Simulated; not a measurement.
C11H13OTi (TiCp2(OMe)) (charge +1)

The calculation's input:

```
crystal:
  periodic: [false, false, false]
  atoms:
    - {symbol: Ti, position_ang: [0.012263, -0.003904, -0.110969]}
    - {symbol: C, position_ang: [0.521412, 0.493889, 2.116984]}
    - {symbol: C, position_ang: [-0.033586, -0.808817, 2.081950]}
    - {symbol: C, position_ang: [-1.384799, -0.699010, 1.635888]}
    - {symbol: C, position_ang: [-1.667837, 0.675435, 1.430020]}
    - {symbol: C, position_ang: [-0.483851, 1.411831, 1.690351]}
    - {symbol: H, position_ang: [1.544550, 0.751663, 2.395238]}
    - {symbol: H, position_ang: [0.483389, -1.737445, 2.329582]}
    - {symbol: H, position_ang: [-2.086170, -1.525876, 1.504715]}
    - {symbol: H, position_ang: [-2.620653, 1.091356, 1.103763]}
    - {symbol: H, position_ang: [-0.369661, 2.494884, 1.606985]}
    - {symbol: C, position_ang: [0.194617, -0.087855, -2.488550]}
    - {symbol: C, position_ang: [-0.011261, 1.257774, -2.102671]}
    - {symbol: C, position_ang: [-1.308913, 1.359865, -1.513047]}
    - {symbol: C, position_ang: [-1.890022, 0.066076, -1.518646]}
    - {symbol: C, position_ang: [-0.947503, -0.832440, -2.102549]}
    - {symbol: H, position_ang: [1.107756, -0.495958, -2.920072]}
    - {symbol: H, position_ang: [0.699257, 2.077064, -2.235628]}
    - {symbol: H, position_ang: [-1.774836, 2.276382, -1.149063]}
    - {symbol: H, position_ang: [-2.883877, -0.198816, -1.156565]}
    - {symbol: H, position_ang: [-1.086322, -1.907711, -2.238861]}
    - {symbol: O, position_ang: [1.662466, -0.659616, -0.225033]}
    - {symbol: C, position_ang: [2.837270, -1.148895, 0.358414]}
    - {symbol: H, position_ang: [2.769670, -1.176719, 1.460960]}
    - {symbol: H, position_ang: [3.683645, -0.506500, 0.064330]}
    - {symbol: H, position_ang: [3.033000, -2.166667, -0.017528]}
basis:
  gaussian: {orbitals: def2-TZVP, fitting: {mean_field: def2-universal-jkfit}, initial_orbitals: start.molden}
total_charge: 1
hamiltonian: {xc: pbe0, dispersion: d4}
scf: {omitted_lower_state_checks: [starts]}
output: {orbitals: {seedname: orbitals}}
```

Launched as:

```sh
dft run in.yaml --threads 2 --pin off --events-out ev --progress --plain --max-ram 32768MiB --backend cuda --devices 0, --max-vram 18GiB
```

Geometry: r2SCAN-D4/def2-SVP.

Theory: RKS PBE0-D4/def2-TZVP.

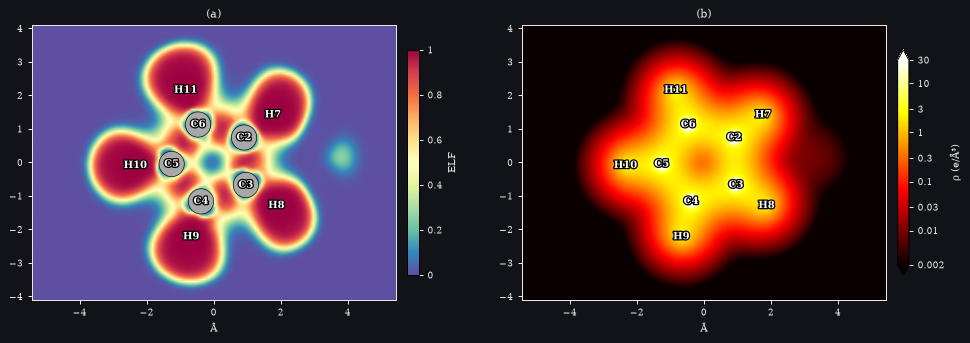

Figure 1. (a) ELF; (b) electron density on the plane of atoms C4, C5 and C6. Grey discs cover the atomic cores in the ELF map.

Read the bonding off the picture.

- Atoms in the plane: C and H.
- C–C (1.42 Å): the density is about 2 e/Å³ at the midpoint; the ELF peaks at about 0.95 between the atoms; a covalent bond.
- C–H (1.09 Å): the density is about 2 e/Å³ at the midpoint; the ELF climbs to about 1 towards the hydrogen, as it does in any bond to H: a covalent bond by its length.

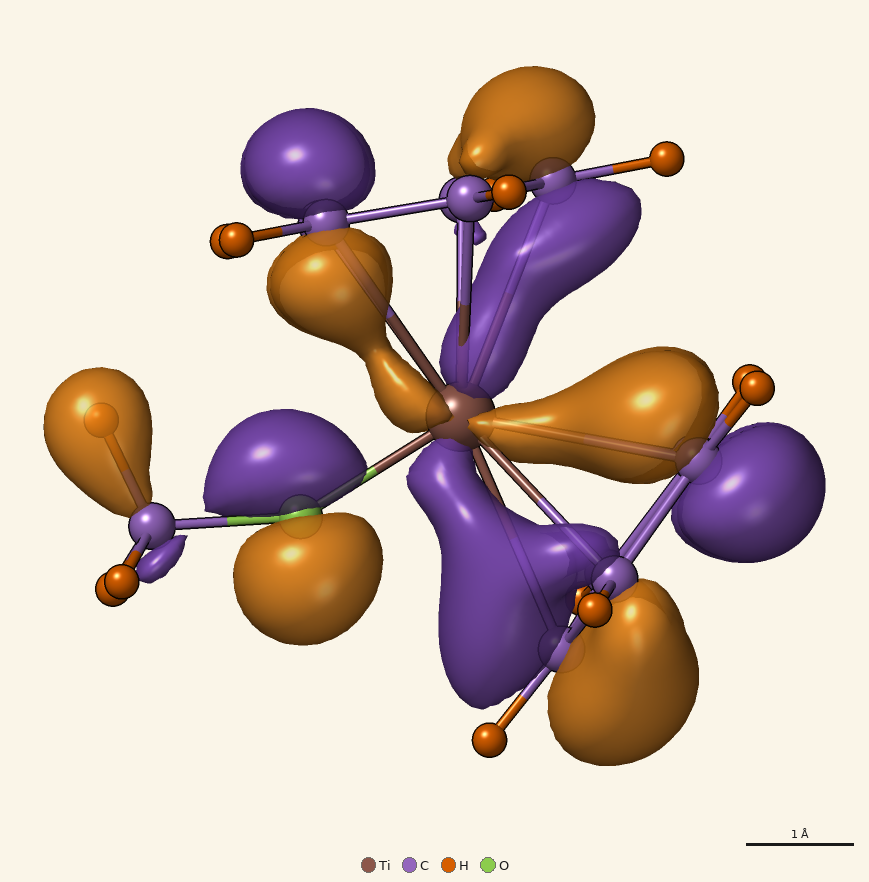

Figure 2. One frontier orbital at ±0.1 Å⁻³ᐟ² (orange and purple are the two phases), seen across its widest extent.

Which orbital is it: HOMO or LUMO?

The HOMO, at −10.62 eV. By Hirshfeld shares it lies mainly on O22 (about 20 %), C12 (about 15 %), C15 (about 10 %), C14 (about 10 %), Ti1 (about 10 %) and C5 (about 5 %).

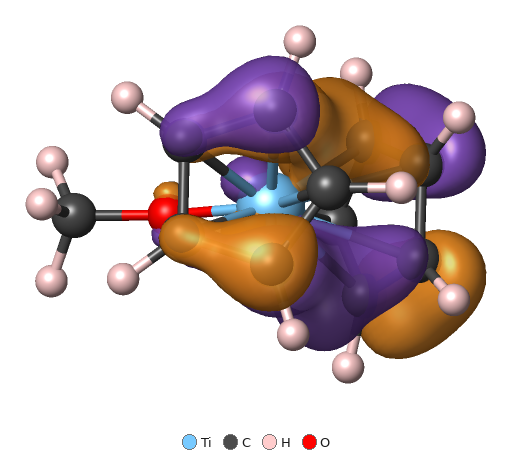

Figure 3. The HOMO−1 at ±0.1 Å⁻³ᐟ² (orange and purple are the two phases), seen from one side.

Describe this orbital and give its energy.

Its weight (Hirshfeld) is mainly on C16 (about 15 %), C13 (about 15 %), Ti1 (about 15 %), C14 (about 10 %), C15 (about 10 %) and C4 (about 10 %). Its energy is −11.70 eV.

The PBE0-D4/def2-TZVP single point behind this (26 atoms in its input) took 7.5 s on one NVIDIA H100 GPU, with 2 threads of AMD EPYC 7R13. The host and GPU were shared, and the program was a development build.
